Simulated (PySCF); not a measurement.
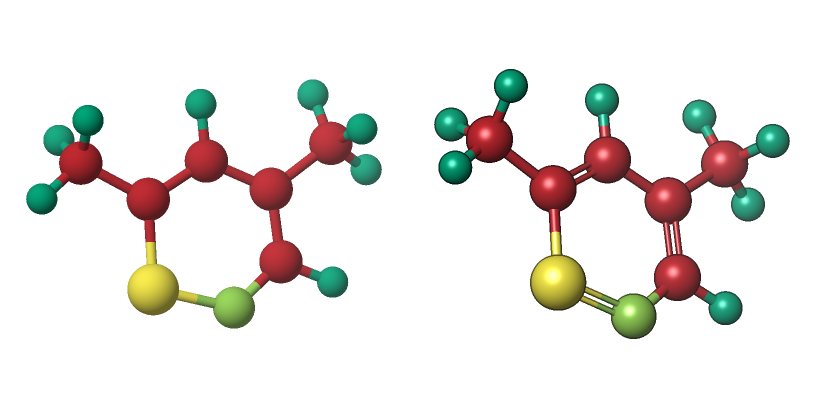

Two views of one molecule. Colours: carbon red, nitrogen green, phosphorus yellow, hydrogen teal.

The geometry was computed by an optimisation with PBE0-D3(BJ)/def2-SVP. No frequency run is at hand to confirm it as a minimum.

Describe the molecule.

It has 16 atoms: 6 carbon, 8 hydrogen, 1 nitrogen and 1 phosphorus (C6H8NP). SMILES: `Cc1cnpc(C)c1`. Independent rings (smallest set): 1 of 6 members, 1 of them aromatic. This geometry has C1 symmetry. Coordination: 2 C tetrahedral; 4 C trigonal planar; 1 N bent; 1 P bent.

The parts below concern this one geometry. Atoms keep their numbers from picture to picture.

## Geometry

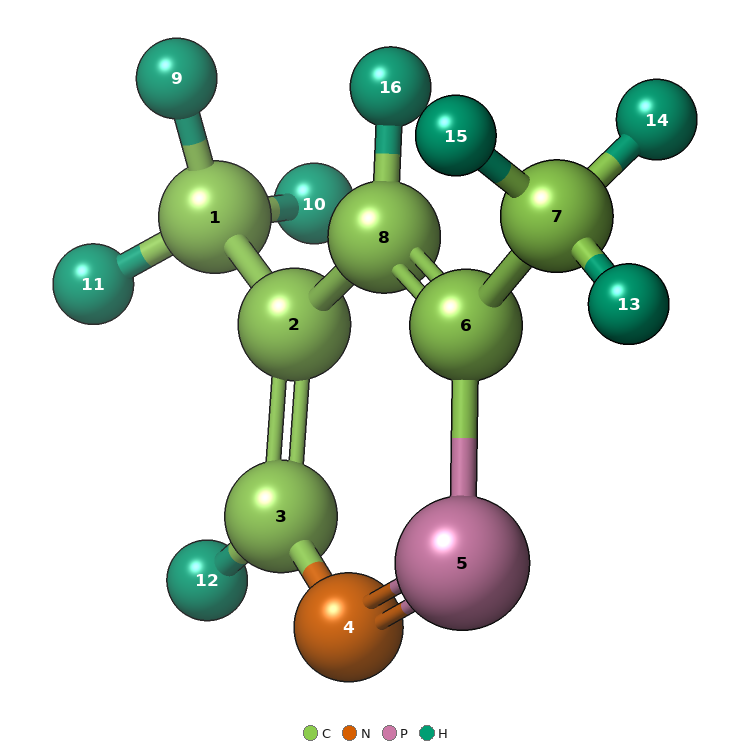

No frequency run is at hand to confirm it as a minimum.

Give the bond lengths.

```json
{"bond": "C1–C2", "length (Å)": "1.500", "order": "single"}
{"bond": "C1–H9", "length (Å)": "1.099", "order": "single"}
{"bond": "C1–H10", "length (Å)": "1.103", "order": "single"}
{"bond": "C1–H11", "length (Å)": "1.100", "order": "single"}
{"bond": "C2–C3", "length (Å)": "1.410", "order": "aromatic"}
{"bond": "C2–C8", "length (Å)": "1.396", "order": "aromatic"}
{"bond": "C3–N4", "length (Å)": "1.315", "order": "aromatic"}
{"bond": "C3–H12", "length (Å)": "1.102", "order": "single"}
{"bond": "N4–P5", "length (Å)": "1.651", "order": "aromatic"}
{"bond": "P5–C6", "length (Å)": "1.746", "order": "aromatic"}
{"bond": "C6–C7", "length (Å)": "1.502", "order": "single"}
{"bond": "C6–C8", "length (Å)": "1.399", "order": "aromatic"}
{"bond": "C7–H13", "length (Å)": "1.100", "order": "single"}
{"bond": "C7–H14", "length (Å)": "1.102", "order": "single"}
{"bond": "C7–H15", "length (Å)": "1.103", "order": "single"}
{"bond": "C8–H16", "length (Å)": "1.098", "order": "single"}
```

## Electronic properties

No frequency run is at hand to confirm it as a minimum. Method: WP04/pcSseg-1 in chloroform (IEF-PCM) (PySCF 2.14.0).

Estimate the dipole moment.

4.47 D.

Give the HOMO energy (Kohn–Sham orbital) at this level.

−8.09 eV.

What is the HOMO–LUMO gap?

4.40 eV.

## Charges

The questions are on Mulliken charges. No frequency run is at hand to confirm it as a minimum. Properties computed with PBE0/pcSseg-1 in chloroform (IEF-PCM) (PySCF 2.14.0).

Give the Mulliken charges atom by atom.

| atom | value (e) |
| --- | --- |
| C1 | −0.15 |
| C2 | −0.41 |
| C3 | 0.21 |
| N4 | −0.58 |
| P5 | 0.51 |
| C6 | −0.56 |
| C7 | −0.18 |
| C8 | 0.11 |
| H9 | 0.13 |
| H10 | 0.15 |
| H11 | 0.14 |
| H12 | 0.11 |
| H13 | 0.13 |
| H14 | 0.14 |
| H15 | 0.15 |
| H16 | 0.10 |

## NMR shielding

The questions are on isotropic NMR shieldings of the H atoms. No frequency run is at hand to confirm it as a minimum. Method: GIAO WP04/pcSseg-1 NMR shielding, non-relativistic, IEF-PCM chloroform (PySCF 2.14.0).

Which H atom is the most shielded (lowest chemical shift)?

H9 (29.25 ppm).

Which H atom is the least shielded (highest chemical shift)?

H12 (22.50 ppm).

How wide is the range of H shifts?

6.75 ppm.

List the isotropic NMR shieldings of the H atoms.

| atom | σ (ppm) |
| --- | --- |
| H9 | 29.25 |
| H10 | 28.90 |
| H11 | 29.05 |
| H12 | 22.50 |
| H13 | 28.90 |
| H14 | 29.00 |
| H15 | 28.93 |
| H16 | 23.91 |

## Ring current

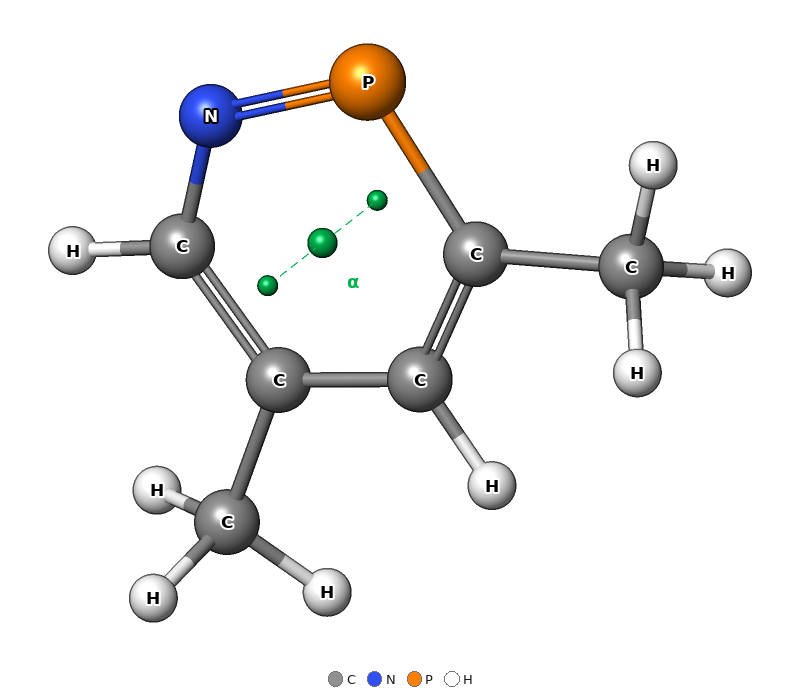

The small points mark where nucleus-independent chemical shifts (NICS) were computed: at the centre of each lettered ring and 1 Å above and below it. No frequency run is at hand to confirm it as a minimum. Method: GIAO WP04/pcSseg-1 NMR shielding, non-relativistic, IEF-PCM chloroform (PySCF 2.14.0).

Give NICS(0), NICS(1) and the out-of-plane component NICS(1)zz for each ring (means of the two sides).

```
ring  members  NICS(0)  NICS(1)  NICS(1)zz
   α     C4NP     −6.2     −9.7      −23.9
```

Values in ppm.

What do the values say about the ring currents?

Ring α: diatropic, as in an aromatic ring. NICS is one index among several.

Mulliken values depend strongly on the basis set and can even reverse the polarity of a bond.

Wall time of the runs with 16 atoms in the input: WP04/pcSseg-1 NMR shielding, 22 s; PBE0/pcSseg-1 NMR shielding, 24 s; PBE0-D3(BJ)/def2-SVP geometry optimisation, 63 s. They ran on one thread of Arm Neoverse V2. The times give a sense of scale, and aren't a controlled comparison. The hosts were shared, so the times are rough.
